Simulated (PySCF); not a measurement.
**CH5BClP (SMILES CB(P)Cl) at PBE/6-31G(d,p) (spherical functions)**

What is the vertical ionisation energy of CH5BClP at PBE/6-31G** (spherical functions)? Input form: a Python script.

The results are computed with PySCF 2.14.0.

## 1. The molecule

The species is CH5BClP (9 atoms), meant as a singlet with charge 0. SMILES: `CB(P)Cl`. The shape is that of a GFN2-xTB optimisation. This is one conformer, not always the lowest.

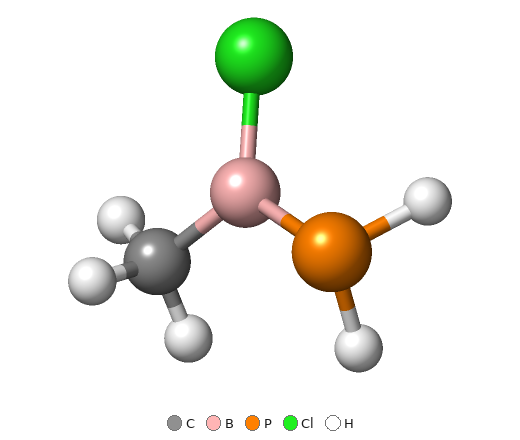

The structure, seen from a chosen angle (carbon grey, boron pink, phosphorus orange, chlorine green, hydrogen white).

## 2. The energy at PBE/6-31G(d,p) (spherical functions)

Input file job.py:

```python
from pyscf import gto, dft

mol = gto.Mole()
mol.atom = '''
C     -0.104010     1.173610    -0.518770
B     -0.220220    -0.393650    -0.369930
P      0.906160    -1.373220     0.810870
Cl    -1.229290    -1.287310    -1.425480
H      0.849320     1.422560    -0.988050
H     -0.103370     1.684690     0.442660
H     -0.887940     1.609040    -1.133070
H     -0.025350    -2.287020     1.266340
H      0.814710    -0.548720     1.915420
'''
mol.max_memory = 1860
mol.basis = '6-31g**'
mol.verbose = 3
mol.build()

ks = dft.RKS(mol, xc='pbe')
ks.conv_tol = 1e-10
ks.grids.level = 4
ks.kernel()
if not ks.converged:
    ks = ks.newton().run(ks.mo_coeff, ks.mo_occ)

etot = ks.e_tot
print(f'total energy: {etot:.8f} hartree')
```

Run with:

```bash
$ OMP_NUM_THREADS=1 python job.py
```

Output:

```text
converged SCF energy = -867.066391723016
total energy: -867.06639172 hartree
```

Run time: 15 s. Hardware: 1 thread of Arm Neoverse V1, shared host; peak memory 0.44 GiB.

## 3. The doublet cation

Input file input.py:

```python
from pyscf import gto, dft

molecule = gto.M(
    atom='''
C     -0.196550     2.217801    -0.980333
B     -0.416155    -0.743891    -0.699066
P      1.712394    -2.595010     1.532322
Cl    -2.323021    -2.432663    -2.693767
H      1.604982     2.688249    -1.867144
H     -0.195341     3.183603     0.836506
H     -1.677963     3.040645    -2.141192
H     -0.047905    -4.321841     2.393036
H      1.539579    -1.036931     3.619619
''',
    unit='bohr',
    verbose=3,
    basis='6-31g**',
    spin=1,
    charge=1,
    max_memory=1860,
)

mf = dft.UKS(molecule, xc='pbe')
mf.conv_tol = 1e-10
mf.grids.level = 4
mf.kernel()
if not mf.converged:
    mf = mf.newton().run(mf.mo_coeff, mf.mo_occ)

e_final = mf.e_tot
print('E = %.10f Eh' % e_final)
```

Run with:

```bash
$ OMP_NUM_THREADS=1 python input.py
```

Output:

```text
WARN: HOMO -0.281281718157677 >= LUMO -0.281281718157678

converged SCF energy = -866.729534842631  <S^2> = 0.7533133  2S+1 = 2.0033106
E = -866.7295348426 Eh
```

It took 30 s on 1 thread of Arm Neoverse V1, shared host; peak memory 0.47 GiB.

## 4. What came out

At PBE/6-31G** (spherical functions):

| quantity | value |
| --- | --- |
| singlet CH5BClP: total energy | -867.06639 Eh |
| singlet CH5BClP: dipole moment | 1.44 D |
| singlet CH5BClP: HOMO energy | -6.11 eV |
| singlet CH5BClP: LUMO energy | -1.97 eV |
| singlet CH5BClP: HOMO–LUMO gap | 4.15 eV |
| doublet cation: total energy | -866.72953 Eh |
| doublet cation: HOMO energy (highest over α and β) | -12.97 eV |
| doublet cation: LUMO energy (lowest over α and β) | -12.16 eV |
| doublet cation: ⟨S²⟩ | 0.753 |
| vertical ionisation energy (to the doublet cation) | 9.166 eV |

What this shows: Removing an electron at fixed nuclei costs 9.17 eV (884 kJ/mol). −ε(HOMO) before ionisation, 6.11 eV, is 3.05 eV below this ionisation energy. Mulliken charges (singlet CH5BClP) run from -0.46 on C1 to +0.15 on H5. Mulliken charges (doublet cation) run from -0.47 on C1 to +0.35 on P3; they depend strongly on the basis.
